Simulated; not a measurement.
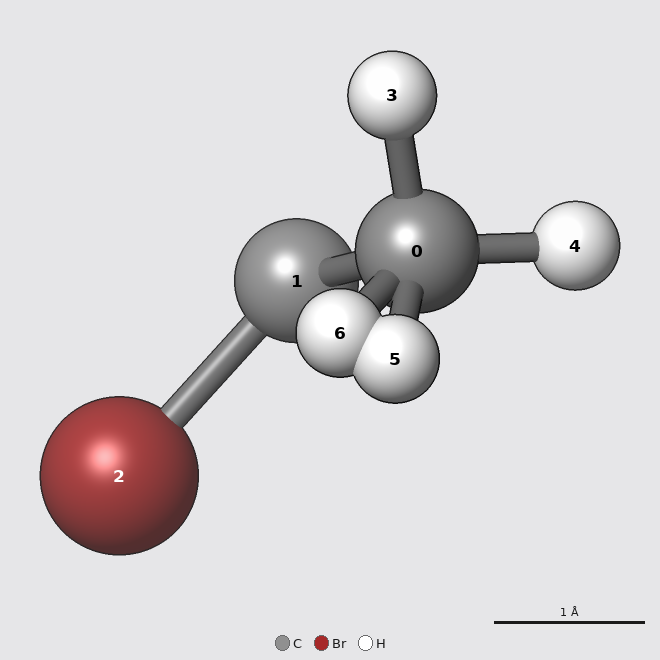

The picture shows the input geometry. Atoms are numbered from 0, in the order of the input.

Input file:

```yaml
crystal:
  periodic: [false, false, false]
  atoms:
    - {symbol: C, position_ang: [-0.515411, 0.438491, 0.027214]}
    - {symbol: C, position_ang: [0.567186, -0.490330, -0.108117]}
    - {symbol: Br, position_ang: [1.508228, -1.157238, 1.236291]}
    - {symbol: H, position_ang: [-1.390325, 0.001671, -0.489403]}
    - {symbol: H, position_ang: [-0.283415, 1.309564, -0.613650]}
    - {symbol: H, position_ang: [-0.754618, 0.737698, 1.043870]}
    - {symbol: H, position_ang: [-0.806188, 0.333512, 1.041131]}
basis:
  gaussian: {orbitals: def2-SVP}
total_charge: 1
hamiltonian: {xc: pbe, dispersion: d4}
relax: {f_tol: 0.03, max_steps: 250}
```

It was started with:

```sh
dft run in.yaml --threads 2 --pin off --events-out ev --progress --plain --max-ram 4352MiB
```

Result (its end):

```
893 factors; their error is unknown
mean field -72150.37879275 eV, -2651.4775153504 hartree, gradient 1.4e-5 eV, S^2 0.000000; 1 other end points of the search recorded, 0 dependent functions left out
the calculation of the forces begins
reference -72150.37882092 eV, -2651.4775163854 hartree; 25, 25 occupied and 55, 55 virtual orbitals, 893 factors
Total energy: -72150.46196684 eV, -2651.4805719419 hartree
Atom 0 at    -0.143446     0.031174    -0.533027 Å, force     0.010951    -0.018018     0.017085 eV/Å
Atom 1 at     0.826499    -0.700349    -0.097196 Å, force    -0.012650     0.012807    -0.004722 eV/Å
Atom 2 at     2.116909    -1.672344     0.496116 Å, force    -0.009150     0.006281    -0.009861 eV/Å
Atom 3 at    -1.076634    -0.425433    -0.934520 Å, force     0.011321     0.004326     0.000128 eV/Å
Atom 4 at    -0.079368     1.142817    -0.516919 Å, force     0.000959    -0.008225    -0.000124 eV/Å
Atom 5 at    -1.447294     1.718064     1.892822 Å, force    -0.003560    -0.000489    -0.000940 eV/Å
Atom 6 at    -1.871209     1.079439     1.830060 Å, force     0.002128     0.003318    -0.001566 eV/Å
Dipole moment:    -0.472569     0.351226    -0.300506 e Å
```

The calculation behind this (7 atoms in its input) needed 11 s (wall time) on 2 threads of Intel Xeon 6975P-C. The host was shared, so the time is rough. The program was a development build.
